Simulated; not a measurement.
# Run report: CH6Si, molecular dynamics (part 1 of 3)

CH6Si, computed with RKS B3LYP-D4/6-31G*.

It belongs to a series of runs on one base structure; here: dynamics from the start.

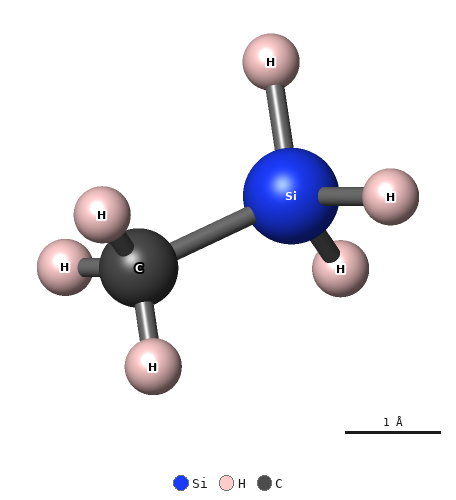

Fig. 1: The structure as given in the input (ball-and-stick view, seen at a tilt).

The input:
```yaml
crystal:
  periodic: [false, false, false]
  atoms:
    - { symbol: Si, position_ang: [-0.000505, -3.7e-05, 0.000508] }
    - { symbol: H, position_ang: [-0.043674, -0.256868, 1.467138] }
    - { symbol: C, position_ang: [1.778979, -3.0e-06, -0.628159] }
    - { symbol: H, position_ang: [2.262271, -0.965075, -0.437752] }
    - { symbol: H, position_ang: [1.813683, 0.187622, -1.707391] }
    - { symbol: H, position_ang: [2.370533, 0.777463, -0.131317] }
    - { symbol: H, position_ang: [-0.653298, 1.313648, -0.258253] }
    - { symbol: H, position_ang: [-0.801589, -1.05675, -0.678075] }
basis:
  gaussian: { orbitals: "6-31G*" }
hamiltonian:
  xc: b3lyp
  dispersion: d4
md:
  timestep: 0.5
  n_steps: 250
  ensemble: nvt_langevin
  temperature: 1500.0
  initial_velocities: maxwell_boltzmann
  seed: 1148
  friction: 0.005
  temperature_schedule:
    - { n_steps: 62, end_temperature: 1500.0 }
    - { n_steps: 188, end_temperature: 4500.0 }
```

Hardware: 1 thread of Arm Neoverse V2, 24 GiB of memory available, shared host.

Run as:
```bash
dft run input.yaml --threads 1 --pin off --max-ram 2048MiB --backend cpu --events-out ev --progress --plain --runs-dir out
```

What the program printed:
```
Engine: dft, aarch64-unknown-linux-gnu
Functional definition: B3LYP
  parameter a0 = 0.2
  parameter ax = 0.72
  parameter ac = 0.81
  exchange = (1 - a0 - ax)*slater_x + ax*b88_x + a0*exact_x
  correlation = (1 - ac)*vwn_rpa_c + ac*lyp_c
540 factors; integrals over basis functions are off by at most 7.5e-4 eV
mean field evaluation 1: about -9008.8835 eV, gradient 4.0e1 eV
mean field evaluation 2: about -9006.9714 eV, gradient 4.6e1 eV
mean field evaluation 4: about -9012.7099 eV, gradient 3.0e-1 eV
mean field evaluation 8: about -9012.7068 eV, gradient 1.2e-2 eV
mean field -9012.70678137 eV, -331.2108651832 hartree, gradient 9.5e-6 eV, S^2 0.000000; 0 other end points of the search recorded, 0 dependent functions left out
the calculation of the forces begins
reference -9012.70697644 eV, -331.2108723520 hartree; 13, 13 occupied and 33, 33 virtual orbitals, 540 factors
md step     0: t =     0.00 fs  T =  1312.5 K (target 1500.0 K)  F+E_penalty+E_count = -9012.87074090 eV  E_kin = 1.357230 eV  (21 SCF iters)
these checks for a lower state are left out or cut short: starts, cluster_reference, orbital_swaps, neighbouring_geometries, increment
540 factors; integrals over basis functions are off by at most 7.4e-4 eV
mean field evaluation 16: about -9012.6849 eV, gradient 3.4e-2 eV
mean field -9012.68493145 eV, -331.2100622134 hartree, gradient 4.9e-5 eV, S^2 0.000000; 0 other end points of the search recorded, 0 dependent functions left out
the calculation of the forces begins
reference -9012.68512646 eV, -331.2100693800 hartree; 13, 13 occupied and 33, 33 virtual orbitals, 540 factors
md step     1: t =     0.50 fs  T =  1235.3 K (target 1500.0 K)  F+E_penalty+E_count = -9012.84897211 eV  E_kin = 1.277369 eV  (21 SCF iters, 3 dispersion substeps)
[... from here on the SCF iterations and repeated set-up lines of each step are left out, up to the last step ...]
md step     2: t =     1.00 fs  T =  1252.7 K (target 1500.0 K)  F+E_penalty+E_count = -9012.78882007 eV  E_kin = 1.295425 eV  (20 SCF iters, 3 dispersion substeps)
md step     3: t =     1.50 fs  T =  1157.4 K (target 1500.0 K)  F+E_penalty+E_count = -9012.70248049 eV  E_kin = 1.196835 eV  (20 SCF iters, 3 dispersion substeps)
md step     4: t =     2.00 fs  T =  1026.7 K (target 1500.0 K)  F+E_penalty+E_count = -9012.60831166 eV  E_kin = 1.061728 eV  (21 SCF iters, 3 dispersion substeps)
md step     5: t =     2.50 fs  T =   971.4 K (target 1500.0 K)  F+E_penalty+E_count = -9012.52274128 eV  E_kin = 1.004540 eV  (21 SCF iters, 3 dispersion substeps)
md step     6: t =     3.00 fs  T =   932.9 K (target 1500.0 K)  F+E_penalty+E_count = -9012.45191914 eV  E_kin = 0.964715 eV  (22 SCF iters, 3 dispersion substeps)
md step     7: t =     3.50 fs  T =   879.8 K (target 1500.0 K)  F+E_penalty+E_count = -9012.38917453 eV  E_kin = 0.909792 eV  (21 SCF iters, 3 dispersion substeps)
md step     8: t =     4.00 fs  T =   791.3 K (target 1500.0 K)  F+E_penalty+E_count = -9012.32054814 eV  E_kin = 0.818309 eV  (21 SCF iters, 3 dispersion substeps)
md step     9: t =     4.50 fs  T =   740.1 K (target 1500.0 K)  F+E_penalty+E_count = -9012.23987035 eV  E_kin = 0.765298 eV  (22 SCF iters, 3 dispersion substeps)
md step    10: t =     5.00 fs  T =   621.0 K (target 1500.0 K)  F+E_penalty+E_count = -9012.15402881 eV  E_kin = 0.642120 eV  (21 SCF iters, 3 dispersion substeps)
md step    11: t =     5.50 fs  T =   523.9 K (target 1500.0 K)  F+E_penalty+E_count = -9012.07199707 eV  E_kin = 0.541710 eV  (22 SCF iters, 3 dispersion substeps)
md step    12: t =     6.00 fs  T =   448.1 K (target 1500.0 K)  F+E_penalty+E_count = -9012.00331015 eV  E_kin = 0.463388 eV  (22 SCF iters, 3 dispersion substeps)
md step    13: t =     6.50 fs  T =   403.1 K (target 1500.0 K)  F+E_penalty+E_count = -9011.95810442 eV  E_kin = 0.416822 eV  (22 SCF iters, 3 dispersion substeps)
md step    14: t =     7.00 fs  T =   383.0 K (target 1500.0 K)  F+E_penalty+E_count = -9011.93658914 eV  E_kin = 0.396058 eV  (22 SCF iters, 3 dispersion substeps)
md step    15: t =     7.50 fs  T =   370.1 K (target 1500.0 K)  F+E_penalty+E_count = -9011.93614614 eV  E_kin = 0.382750 eV  (22 SCF iters, 3 dispersion substeps)
md step    16: t =     8.00 fs  T =   382.5 K (target 1500.0 K)  F+E_penalty+E_count = -9011.95906369 eV  E_kin = 0.395544 eV  (22 SCF iters, 3 dispersion substeps)
md step    17: t =     8.50 fs  T =   464.4 K (target 1500.0 K)  F+E_penalty+E_count = -9012.01033571 eV  E_kin = 0.480186 eV  (22 SCF iters, 3 dispersion substeps)
md step    18: t =     9.00 fs  T =   541.0 K (target 1500.0 K)  F+E_penalty+E_count = -9012.08503103 eV  E_kin = 0.559389 eV  (22 SCF iters, 3 dispersion substeps)
md step    19: t =     9.50 fs  T =   637.2 K (target 1500.0 K)  F+E_penalty+E_count = -9012.17113587 eV  E_kin = 0.658962 eV  (23 SCF iters, 3 dispersion substeps)
md step    20: t =    10.00 fs  T =   721.0 K (target 1500.0 K)  F+E_penalty+E_count = -9012.25626797 eV  E_kin = 0.745620 eV  (22 SCF iters, 3 dispersion substeps)
md step    21: t =    10.50 fs  T =   787.8 K (target 1500.0 K)  F+E_penalty+E_count = -9012.32811289 eV  E_kin = 0.814662 eV  (22 SCF iters, 3 dispersion substeps)
md step    22: t =    11.00 fs  T =   804.1 K (target 1500.0 K)  F+E_penalty+E_count = -9012.38089895 eV  E_kin = 0.831523 eV  (22 SCF iters, 3 dispersion substeps)
md step    23: t =    11.50 fs  T =   849.7 K (target 1500.0 K)  F+E_penalty+E_count = -9012.41187991 eV  E_kin = 0.878687 eV  (22 SCF iters, 3 dispersion substeps)
md step    24: t =    12.00 fs  T =   869.8 K (target 1500.0 K)  F+E_penalty+E_count = -9012.42724083 eV  E_kin = 0.899404 eV  (22 SCF iters, 3 dispersion substeps)
md step    25: t =    12.50 fs  T =   902.1 K (target 1500.0 K)  F+E_penalty+E_count = -9012.43665790 eV  E_kin = 0.932846 eV  (21 SCF iters, 3 dispersion substeps)
md step    26: t =    13.00 fs  T =   933.6 K (target 1500.0 K)  F+E_penalty+E_count = -9012.44767705 eV  E_kin = 0.965427 eV  (21 SCF iters, 3 dispersion substeps)
md step    27: t =    13.50 fs  T =   927.4 K (target 1500.0 K)  F+E_penalty+E_count = -9012.46390824 eV  E_kin = 0.959051 eV  (21 SCF iters, 3 dispersion substeps)
md step    28: t =    14.00 fs  T =   967.1 K (target 1500.0 K)  F+E_penalty+E_count = -9012.48236143 eV  E_kin = 1.000059 eV  (21 SCF iters, 3 dispersion substeps)
md step    29: t =    14.50 fs  T =   932.3 K (target 1500.0 K)  F+E_penalty+E_count = -9012.49414551 eV  E_kin = 0.964055 eV  (21 SCF iters, 3 dispersion substeps)
md step    30: t =    15.00 fs  T =   945.6 K (target 1500.0 K)  F+E_penalty+E_count = -9012.49448151 eV  E_kin = 0.977784 eV  (20 SCF iters, 3 dispersion substeps)
md step    31: t =    15.50 fs  T =   862.0 K (target 1500.0 K)  F+E_penalty+E_count = -9012.48457402 eV  E_kin = 0.891368 eV  (21 SCF iters, 3 dispersion substeps)
md step    32: t =    16.00 fs  T =   849.1 K (target 1500.0 K)  F+E_penalty+E_count = -9012.46698083 eV  E_kin = 0.878003 eV  (22 SCF iters, 3 dispersion substeps)
md step    33: t =    16.50 fs  T =   907.5 K (target 1500.0 K)  F+E_penalty+E_count = -9012.44550843 eV  E_kin = 0.938459 eV  (22 SCF iters, 3 dispersion substeps)
md step    34: t =    17.00 fs  T =   892.0 K (target 1500.0 K)  F+E_penalty+E_count = -9012.41999109 eV  E_kin = 0.922441 eV  (21 SCF iters, 3 dispersion substeps)
md step    35: t =    17.50 fs  T =   887.2 K (target 1500.0 K)  F+E_penalty+E_count = -9012.39058944 eV  E_kin = 0.917461 eV  (21 SCF iters, 3 dispersion substeps)
md step    36: t =    18.00 fs  T =   873.2 K (target 1500.0 K)  F+E_penalty+E_count = -9012.35872959 eV  E_kin = 0.902961 eV  (22 SCF iters, 3 dispersion substeps)
md step    37: t =    18.50 fs  T =   870.4 K (target 1500.0 K)  F+E_penalty+E_count = -9012.33197696 eV  E_kin = 0.900071 eV  (22 SCF iters, 3 dispersion substeps)
md step    38: t =    19.00 fs  T =   829.0 K (target 1500.0 K)  F+E_penalty+E_count = -9012.31588491 eV  E_kin = 0.857262 eV  (22 SCF iters, 3 dispersion substeps)
md step    39: t =    19.50 fs  T =   850.9 K (target 1500.0 K)  F+E_penalty+E_count = -9012.30736236 eV  E_kin = 0.879868 eV  (22 SCF iters, 3 dispersion substeps)
md step    40: t =    20.00 fs  T =   837.5 K (target 1500.0 K)  F+E_penalty+E_count = -9012.30229077 eV  E_kin = 0.866082 eV  (21 SCF iters, 3 dispersion substeps)
md step    41: t =    20.50 fs  T =   839.1 K (target 1500.0 K)  F+E_penalty+E_count = -9012.29993578 eV  E_kin = 0.867673 eV  (22 SCF iters, 3 dispersion substeps)
md step    42: t =    21.00 fs  T =   883.9 K (target 1500.0 K)  F+E_penalty+E_count = -9012.29602851 eV  E_kin = 0.914002 eV  (21 SCF iters, 3 dispersion substeps)
md step    43: t =    21.50 fs  T =   800.5 K (target 1500.0 K)  F+E_penalty+E_count = -9012.28213500 eV  E_kin = 0.827822 eV  (21 SCF iters, 3 dispersion substeps)
md step    44: t =    22.00 fs  T =   776.5 K (target 1500.0 K)  F+E_penalty+E_count = -9012.25405399 eV  E_kin = 0.802956 eV  (21 SCF iters, 3 dispersion substeps)
md step    45: t =    22.50 fs  T =   719.3 K (target 1500.0 K)  F+E_penalty+E_count = -9012.20714904 eV  E_kin = 0.743840 eV  (21 SCF iters, 3 dispersion substeps)
md step    46: t =    23.00 fs  T =   717.4 K (target 1500.0 K)  F+E_penalty+E_count = -9012.14295677 eV  E_kin = 0.741859 eV  (21 SCF iters, 3 dispersion substeps)
md step    47: t =    23.50 fs  T =   687.3 K (target 1500.0 K)  F+E_penalty+E_count = -9012.06805292 eV  E_kin = 0.710694 eV  (22 SCF iters, 3 dispersion substeps)
md step    48: t =    24.00 fs  T =   674.6 K (target 1500.0 K)  F+E_penalty+E_count = -9012.00020803 eV  E_kin = 0.697564 eV  (22 SCF iters, 3 dispersion substeps)
md step    49: t =    24.50 fs  T =   586.4 K (target 1500.0 K)  F+E_penalty+E_count = -9011.95667211 eV  E_kin = 0.606423 eV  (22 SCF iters, 3 dispersion substeps)
md step    50: t =    25.00 fs  T =   576.5 K (target 1500.0 K)  F+E_penalty+E_count = -9011.93863011 eV  E_kin = 0.596099 eV  (22 SCF iters, 3 dispersion substeps)
md step    51: t =    25.50 fs  T =   583.6 K (target 1500.0 K)  F+E_penalty+E_count = -9011.93805729 eV  E_kin = 0.603538 eV  (22 SCF iters, 3 dispersion substeps)
md step    52: t =    26.00 fs  T =   568.9 K (target 1500.0 K)  F+E_penalty+E_count = -9011.94516196 eV  E_kin = 0.588274 eV  (22 SCF iters, 3 dispersion substeps)
md step    53: t =    26.50 fs  T =   612.1 K (target 1500.0 K)  F+E_penalty+E_count = -9011.95462323 eV  E_kin = 0.632943 eV  (22 SCF iters, 3 dispersion substeps)
md step    54: t =    27.00 fs  T =   669.9 K (target 1500.0 K)  F+E_penalty+E_count = -9011.96356467 eV  E_kin = 0.692698 eV  (22 SCF iters, 3 dispersion substeps)
md step    55: t =    27.50 fs  T =   644.0 K (target 1500.0 K)  F+E_penalty+E_count = -9011.97100785 eV  E_kin = 0.665904 eV  (22 SCF iters, 3 dispersion substeps)
md step    56: t =    28.00 fs  T =   700.3 K (target 1500.0 K)  F+E_penalty+E_count = -9011.98673895 eV  E_kin = 0.724162 eV  (22 SCF iters, 3 dispersion substeps)
md step    57: t =    28.50 fs  T =   748.0 K (target 1500.0 K)  F+E_penalty+E_count = -9012.01622175 eV  E_kin = 0.773508 eV  (22 SCF iters, 3 dispersion substeps)
md step    58: t =    29.00 fs  T =   821.2 K (target 1500.0 K)  F+E_penalty+E_count = -9012.06511906 eV  E_kin = 0.849192 eV  (22 SCF iters, 3 dispersion substeps)
md step    59: t =    29.50 fs  T =   887.8 K (target 1500.0 K)  F+E_penalty+E_count = -9012.13427654 eV  E_kin = 0.918040 eV  (22 SCF iters, 3 dispersion substeps)
md step    60: t =    30.00 fs  T =  1008.1 K (target 1500.0 K)  F+E_penalty+E_count = -9012.21708229 eV  E_kin = 1.042427 eV  (22 SCF iters, 3 dispersion substeps)
md step    61: t =    30.50 fs  T =  1086.6 K (target 1500.0 K)  F+E_penalty+E_count = -9012.30742772 eV  E_kin = 1.123608 eV  (22 SCF iters, 3 dispersion substeps)
md step    62: t =    31.00 fs  T =  1183.0 K (target 1500.0 K)  F+E_penalty+E_count = -9012.39788783 eV  E_kin = 1.223296 eV  (22 SCF iters, 3 dispersion substeps)
md step    63: t =    31.50 fs  T =  1261.9 K (target 1508.0 K)  F+E_penalty+E_count = -9012.48148617 eV  E_kin = 1.304906 eV  (22 SCF iters, 3 dispersion substeps)
md step    64: t =    32.00 fs  T =  1292.8 K (target 1523.9 K)  F+E_penalty+E_count = -9012.54733829 eV  E_kin = 1.336836 eV  (22 SCF iters, 3 dispersion substeps)
md step    65: t =    32.50 fs  T =  1373.5 K (target 1539.9 K)  F+E_penalty+E_count = -9012.58293581 eV  E_kin = 1.420326 eV  (22 SCF iters, 3 dispersion substeps)
md step    66: t =    33.00 fs  T =  1381.7 K (target 1555.9 K)  F+E_penalty+E_count = -9012.57887220 eV  E_kin = 1.428821 eV  (21 SCF iters, 3 dispersion substeps)
md step    67: t =    33.50 fs  T =  1320.1 K (target 1571.8 K)  F+E_penalty+E_count = -9012.53803052 eV  E_kin = 1.365113 eV  (22 SCF iters, 3 dispersion substeps)
md step    68: t =    34.00 fs  T =  1268.6 K (target 1587.8 K)  F+E_penalty+E_count = -9012.46874081 eV  E_kin = 1.311819 eV  (22 SCF iters, 3 dispersion substeps)
md step    69: t =    34.50 fs  T =  1158.4 K (target 1603.7 K)  F+E_penalty+E_count = -9012.39424492 eV  E_kin = 1.197894 eV  (22 SCF iters, 3 dispersion substeps)
md step    70: t =    35.00 fs  T =  1096.0 K (target 1619.7 K)  F+E_penalty+E_count = -9012.34214097 eV  E_kin = 1.133343 eV  (22 SCF iters, 3 dispersion substeps)
md step    71: t =    35.50 fs  T =   993.7 K (target 1635.6 K)  F+E_penalty+E_count = -9012.31466678 eV  E_kin = 1.027565 eV  (21 SCF iters, 3 dispersion substeps)
md step    72: t =    36.00 fs  T =  1016.0 K (target 1651.6 K)  F+E_penalty+E_count = -9012.30826628 eV  E_kin = 1.050605 eV  (21 SCF iters, 3 dispersion substeps)
md step    73: t =    36.50 fs  T =   983.4 K (target 1667.6 K)  F+E_penalty+E_count = -9012.30480426 eV  E_kin = 1.016931 eV  (20 SCF iters, 3 dispersion substeps)
md step    74: t =    37.00 fs  T =   984.6 K (target 1683.5 K)  F+E_penalty+E_count = -9012.28973359 eV  E_kin = 1.018117 eV  (21 SCF iters, 3 dispersion substeps)
md step    75: t =    37.50 fs  T =  1031.7 K (target 1699.5 K)  F+E_penalty+E_count = -9012.26314089 eV  E_kin = 1.066912 eV  (21 SCF iters, 3 dispersion substeps)
md step    76: t =    38.00 fs  T =  1039.8 K (target 1715.4 K)  F+E_penalty+E_count = -9012.22279328 eV  E_kin = 1.075228 eV  (21 SCF iters, 3 dispersion substeps)
md step    77: t =    38.50 fs  T =  1011.8 K (target 1731.4 K)  F+E_penalty+E_count = -9012.16751723 eV  E_kin = 1.046267 eV  (21 SCF iters, 3 dispersion substeps)
md step    78: t =    39.00 fs  T =   957.4 K (target 1747.3 K)  F+E_penalty+E_count = -9012.10041296 eV  E_kin = 0.990068 eV  (21 SCF iters, 3 dispersion substeps)
md step    79: t =    39.50 fs  T =   864.5 K (target 1763.3 K)  F+E_penalty+E_count = -9012.02840194 eV  E_kin = 0.893928 eV  (21 SCF iters, 3 dispersion substeps)
md step    80: t =    40.00 fs  T =   855.1 K (target 1779.3 K)  F+E_penalty+E_count = -9011.95959854 eV  E_kin = 0.884291 eV  (21 SCF iters, 3 dispersion substeps)
md step    81: t =    40.50 fs  T =   758.7 K (target 1795.2 K)  F+E_penalty+E_count = -9011.90058615 eV  E_kin = 0.784530 eV  (22 SCF iters, 3 dispersion substeps)
md step    82: t =    41.00 fs  T =   780.0 K (target 1811.2 K)  F+E_penalty+E_count = -9011.86070417 eV  E_kin = 0.806628 eV  (22 SCF iters, 3 dispersion substeps)
md step    83: t =    41.50 fs  T =   774.9 K (target 1827.1 K)  F+E_penalty+E_count = -9011.83629019 eV  E_kin = 0.801279 eV  (22 SCF iters, 3 dispersion substeps)
md step    84: t =    42.00 fs  T =   721.3 K (target 1843.1 K)  F+E_penalty+E_count = -9011.82618600 eV  E_kin = 0.745908 eV  (22 SCF iters, 3 dispersion substeps)
md step    85: t =    42.50 fs  T =   712.0 K (target 1859.0 K)  F+E_penalty+E_count = -9011.84178499 eV  E_kin = 0.736251 eV  (21 SCF iters, 3 dispersion substeps)
md step    86: t =    43.00 fs  T =   791.0 K (target 1875.0 K)  F+E_penalty+E_count = -9011.88134863 eV  E_kin = 0.817981 eV  (22 SCF iters, 3 dispersion substeps)
md step    87: t =    43.50 fs  T =   803.9 K (target 1891.0 K)  F+E_penalty+E_count = -9011.93332029 eV  E_kin = 0.831251 eV  (22 SCF iters, 3 dispersion substeps)
md step    88: t =    44.00 fs  T =   838.8 K (target 1906.9 K)  F+E_penalty+E_count = -9011.98930926 eV  E_kin = 0.867426 eV  (21 SCF iters, 3 dispersion substeps)
md step    89: t =    44.50 fs  T =   844.4 K (target 1922.9 K)  F+E_penalty+E_count = -9012.03986889 eV  E_kin = 0.873185 eV  (21 SCF iters, 3 dispersion substeps)
md step    90: t =    45.00 fs  T =   865.6 K (target 1938.8 K)  F+E_penalty+E_count = -9012.08439264 eV  E_kin = 0.895141 eV  (21 SCF iters, 3 dispersion substeps)
md step    91: t =    45.50 fs  T =   907.5 K (target 1954.8 K)  F+E_penalty+E_count = -9012.12709634 eV  E_kin = 0.938438 eV  (21 SCF iters, 3 dispersion substeps)
md step    92: t =    46.00 fs  T =   979.1 K (target 1970.7 K)  F+E_penalty+E_count = -9012.16391904 eV  E_kin = 1.012497 eV  (21 SCF iters, 3 dispersion substeps)
md step    93: t =    46.50 fs  T =  1045.4 K (target 1986.7 K)  F+E_penalty+E_count = -9012.19080097 eV  E_kin = 1.081031 eV  (20 SCF iters, 3 dispersion substeps)
md step    94: t =    47.00 fs  T =  1141.3 K (target 2002.7 K)  F+E_penalty+E_count = -9012.21635786 eV  E_kin = 1.180222 eV  (20 SCF iters, 3 dispersion substeps)
md step    95: t =    47.50 fs  T =  1203.7 K (target 2018.6 K)  F+E_penalty+E_count = -9012.25057462 eV  E_kin = 1.244705 eV  (22 SCF iters, 3 dispersion substeps)
md step    96: t =    48.00 fs  T =  1350.6 K (target 2034.6 K)  F+E_penalty+E_count = -9012.30133742 eV  E_kin = 1.396665 eV  (22 SCF iters, 3 dispersion substeps)
md step    97: t =    48.50 fs  T =  1281.2 K (target 2050.5 K)  F+E_penalty+E_count = -9012.35724334 eV  E_kin = 1.324871 eV  (22 SCF iters, 3 dispersion substeps)
md step    98: t =    49.00 fs  T =  1239.1 K (target 2066.5 K)  F+E_penalty+E_count = -9012.39014709 eV  E_kin = 1.281333 eV  (22 SCF iters, 3 dispersion substeps)
md step    99: t =    49.50 fs  T =  1228.5 K (target 2082.4 K)  F+E_penalty+E_count = -9012.39148780 eV  E_kin = 1.270362 eV  (22 SCF iters, 3 dispersion substeps)
md step   100: t =    50.00 fs  T =  1222.1 K (target 2098.4 K)  F+E_penalty+E_count = -9012.36591279 eV  E_kin = 1.263734 eV  (22 SCF iters, 3 dispersion substeps)
md step   101: t =    50.50 fs  T =  1173.2 K (target 2114.4 K)  F+E_penalty+E_count = -9012.31735567 eV  E_kin = 1.213132 eV  (22 SCF iters, 3 dispersion substeps)
md step   102: t =    51.00 fs  T =  1121.1 K (target 2130.3 K)  F+E_penalty+E_count = -9012.25233162 eV  E_kin = 1.159294 eV  (22 SCF iters, 3 dispersion substeps)
md step   103: t =    51.50 fs  T =  1064.5 K (target 2146.3 K)  F+E_penalty+E_count = -9012.18134897 eV  E_kin = 1.100816 eV  (22 SCF iters, 3 dispersion substeps)
md step   104: t =    52.00 fs  T =   981.4 K (target 2162.2 K)  F+E_penalty+E_count = -9012.12115068 eV  E_kin = 1.014838 eV  (23 SCF iters, 3 dispersion substeps)
```

Timing: the B3LYP-D4/6-31G* dynamics run behind this (8 atoms in its input) took 4 min on one thread of Arm Neoverse V2. The machine was shared, so the time is rough. The program was a development build.
